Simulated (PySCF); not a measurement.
```xyz
11
charge 0, multiplicity 1
C    -0.3959    1.3452    0.3939
C    -0.0632    0.1115    0.0421
C     1.2514   -0.4625   -0.0594
C    -1.0787   -0.7870   -0.3939
O    -0.8670   -1.9170   -0.7693
Cl   -2.7921   -0.3472   -0.1339
H     0.3448    1.9953    0.7140
H    -1.4645    1.6404    0.4365
H     2.1560    0.2295    0.1130
H     1.4342   -0.9042   -1.0541
H     1.2520   -1.2429    0.7738
```

Geometry: a distorted geometry made from a computed GFN2-xTB structure, not a minimum.

Describe the molecule in this file.

Formula C₄H₅ClO. Its SMILES string is `C=C(C)C(=O)Cl`. It has no ring. Among its groups: alkene, C–Cl bond. Coordination: 3 C trigonal planar; 1 C tetrahedral.

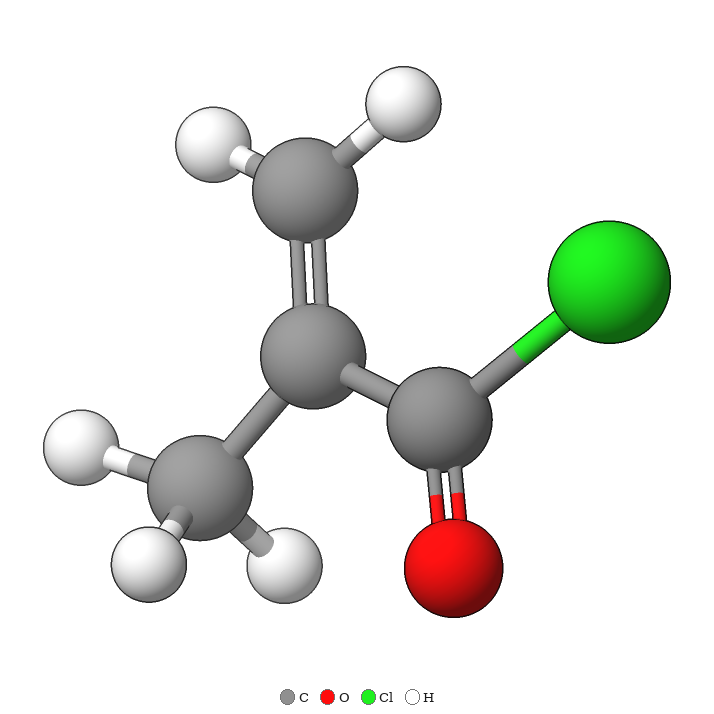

Run time: the PBE0/pcSseg-1 NMR shielding run behind this (11 atoms in its input) took 36 s on one thread (processor not recorded).
